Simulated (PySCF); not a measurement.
# One shape, several levels: C3H4F2 (SMILES C/C(F)=C\F)

We compute a comparison of 6 runs (HF/3-21G, TPSSh/6-31G*, B3LYP/6-31G*, PBE0/def2-SVP, CCSD(T)/def2-SVP, CCSD(T)/pcseg-1) of C3H4F2. Input form: a Python script.

The calculation is run with PySCF 2.14.0.

## Step 1: Starting point

C3H4F2: 9 atoms, total charge 0, spin state singlet. As SMILES, `C/C(F)=C\F`. Geometry: relaxed at PBE0-D4/def2-TZVP.

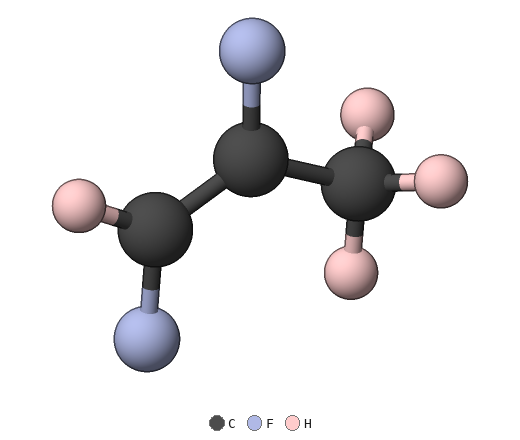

Viewed from a chosen angle; carbon dark grey, fluorine light blue, hydrogen pink.

## Step 2: Energy and forces at HF/3-21G (run 1)

Contents of input.py:

```python
from pyscf import gto

mol = gto.M(
    atom='''
C       -0.083600      -0.905600      -0.707100
C        0.463600       0.193800       0.110900
F        1.803900       0.306600       0.067200
C       -0.190800       1.061800       0.864700
F       -1.525900       1.018200       0.962800
H       -1.168900      -0.934100      -0.623300
H        0.324300      -1.864700      -0.376800
H        0.189000      -0.770100      -1.757300
H        0.276900       1.847900       1.441900
''',
    charge=0,
    verbose=4,
    basis='3-21g',
    max_memory=1860,
)

mf = mol.RHF()
mf.conv_tol = 1e-10
mf.kernel()
if not mf.converged:
    mf = mf.newton().run(mf.mo_coeff, mf.mo_occ)

energy = mf.e_tot
print('E(%s) = %.9f' % ('HF', energy))
grad = mf.nuc_grad_method().kernel()
mf.analyze()
```

The run is started by

```
OMP_NUM_THREADS=1 python input.py
```

Output:

```text
PySCF version 2.14.0

[... 80 lines left out ...]
Two-electron Energy =                  289.322655812935977
[... 12 lines left out ...]
MO #9   energy= -0.981711691958838 occ= 2
[... 10 lines left out ...]
MO #20  energy= -0.365788594721272 occ= 2
[... 10 lines left out ...]
MO #31  energy= 0.909054451998832  occ= 0
[... 10 lines left out ...]
MO #42  energy= 1.43748238361978   occ= 0
[... 10 lines left out ...]
MO #53  energy= 4.30541997603796   occ= 0
[... 65 lines left out ...]
Dipole moment(X, Y, Z, Debye): -0.06886, -0.53858, -0.42060
```

It took 4.2 s on 1 thread of Intel Xeon at 2.50GHz (Skylake/Cascade Lake), shared host; peak memory 0.13 GiB.

## Step 3: Energy and forces at TPSSh/6-31G(d) (spherical functions) (run 2)

Contents of job.py:

```python
import pyscf.grad
from pyscf import gto, dft

mol = gto.M(
    atom=[
    ('C', (-0.083600, -0.905600, -0.707100)),
    ('C', (0.463600, 0.193800, 0.110900)),
    ('F', (1.803900, 0.306600, 0.067200)),
    ('C', (-0.190800, 1.061800, 0.864700)),
    ('F', (-1.525900, 1.018200, 0.962800)),
    ('H', (-1.168900, -0.934100, -0.623300)),
    ('H', (0.324300, -1.864700, -0.376800)),
    ('H', (0.189000, -0.770100, -1.757300)),
    ('H', (0.276900, 1.847900, 1.441900)),
],
    verbose=4,
    max_memory=1860,
    basis='6-31g*',
    spin=0,
    charge=0,
)

myscf = dft.RKS(mol, xc='tpssh')
myscf.grids.level = 5
myscf.conv_tol = 1e-10
myscf.kernel()
if not myscf.converged:
    myscf = myscf.newton().run(myscf.mo_coeff, myscf.mo_occ)

e_final = myscf.e_tot
print('Final energy', e_final)
grad = myscf.Gradients().kernel()
myscf.analyze()
```

The run is started by

```
OMP_NUM_THREADS=1 python job.py
```

Output:

```text
PySCF version 2.14.0

[... 103 lines left out ...]
MO #3   energy= -10.1979291592795  occ= 2
[... 14 lines left out ...]
MO #18  energy= -0.368220055569859 occ= 2
[... 14 lines left out ...]
MO #33  energy= 0.577961061047204  occ= 0
[... 14 lines left out ...]
MO #48  energy= 1.27108905263496   occ= 0
[... 14 lines left out ...]
MO #63  energy= 1.9703355043297    occ= 0
[... 14 lines left out ...]
MO #78  energy= 3.23853846812001   occ= 0
[... 90 lines left out ...]
Dipole moment(X, Y, Z, Debye): -0.07697, -0.45118, -0.35035
```

Run time: 84 s. Hardware: 1 thread of Intel Xeon at 2.50GHz (Skylake/Cascade Lake), shared host; peak memory 0.8 GiB.

Runs 3 to 5 aren't shown in full; the table further down has their settings and results.

## Step 4: The energy at CCSD(T)/pcseg-1 (run 6)

Contents of input.py:

```python
from pyscf import gto, scf, cc

system = gto.M(
    atom=[
    ('C', (-0.083600, -0.905600, -0.707100)),
    ('C', (0.463600, 0.193800, 0.110900)),
    ('F', (1.803900, 0.306600, 0.067200)),
    ('C', (-0.190800, 1.061800, 0.864700)),
    ('F', (-1.525900, 1.018200, 0.962800)),
    ('H', (-1.168900, -0.934100, -0.623300)),
    ('H', (0.324300, -1.864700, -0.376800)),
    ('H', (0.189000, -0.770100, -1.757300)),
    ('H', (0.276900, 1.847900, 1.441900)),
],
    basis='pcseg-1',
    verbose=3,
    max_memory=1860,
    charge=0,
)

calc0 = scf.RHF(system)
calc0.conv_tol = 1e-10
calc0.kernel()
if not calc0.converged:
    calc0 = calc0.newton().run(calc0.mo_coeff, calc0.mo_occ)

mycc = cc.CCSD(calc0, frozen=5)
mycc.kernel()
e_t = mycc.ccsd_t()
e_tot = mycc.e_tot + e_t
print(f'total energy: {e_tot:.8f} hartree')
dip = calc0.dip_moment()
pop, q = calc0.mulliken_pop()
```

The run is started by

```
OMP_NUM_THREADS=1 python input.py
```

Output:

```text
converged SCF energy = -314.679602367852
[... 2 lines left out ...]
total energy: -315.49916139 hartree
Dipole moment(X, Y, Z, Debye): -0.11833, -0.56232, -0.43452
[... 100 lines left out ...]
charge of    8H =      0.13941
```

It took 76 s on 1 thread of Intel Xeon at 2.50GHz (Skylake/Cascade Lake), shared host; peak memory 0.55 GiB.

## Step 5: Overview of the runs

| run | level | integration grid | Cartesian functions | energy (Eh) | dipole moment (D) of the reference | HOMO energy (eV) | LUMO energy (eV) | wall time |
| --- | --- | --- | --- | --- | --- | --- | --- | --- |
| 1 | HF/3-21G | – | no | -313.059723 | 0.69 | -9.95 | 4.98 | 4.2 s |
| 2 | TPSSh/6-31G* (spherical functions) | 5 | no | -316.366829 | 0.58 | -5.99 | 0.63 | 84 s |
| 3 | B3LYP/6-31G* (Cartesian functions) | 5 | yes | -316.367340 | 0.60 | -6.49 | 0.87 | 62 s |
| 4 | PBE0/def2-SVP | 5 | no | -315.805366 | 0.68 | -7.02 | 0.77 | 62 s |
| 5 | CCSD(T)/def2-SVP | – | no | -315.349264 | 0.70 | -10.11 | 4.74 | 79 s |
| 6 | CCSD(T)/pcseg-1 | – | no | -315.499161 | 0.72 | -10.16 | 4.48 | 76 s |

## Step 6: Results

| quantity | value |
| --- | --- |
| run 6: total energy | -315.49916 Eh |
| run 6: dipole moment (Hartree–Fock density) | 0.72 D |
| run 6: HOMO energy (Hartree–Fock orbitals) | -10.16 eV |
| run 6: LUMO energy (Hartree–Fock orbitals) | 4.48 eV |
| run 6: HOMO–LUMO gap (Hartree–Fock orbitals) | 14.64 eV |
| run 6: correlation energy (5 core orbitals frozen) | -819.6 mEh |
| run 6: (T) correction | -21.02 mEh |
| run 6: T1 diagnostic | 0.012 |

Over runs 1, 2, 3, 4 the dipole moment (its size) runs from 0.58 D (TPSSh/6-31G*) to 0.69 D (HF/3-21G). The two ends differ in method and basis. Over runs 1, 2, 3, 4 the HOMO–LUMO gap runs from 6.62 eV (TPSSh/6-31G*) to 14.93 eV (HF/3-21G). Totals of different functionals can't be ranked against each other. All runs together took 6.1 min, the longest 84 s.
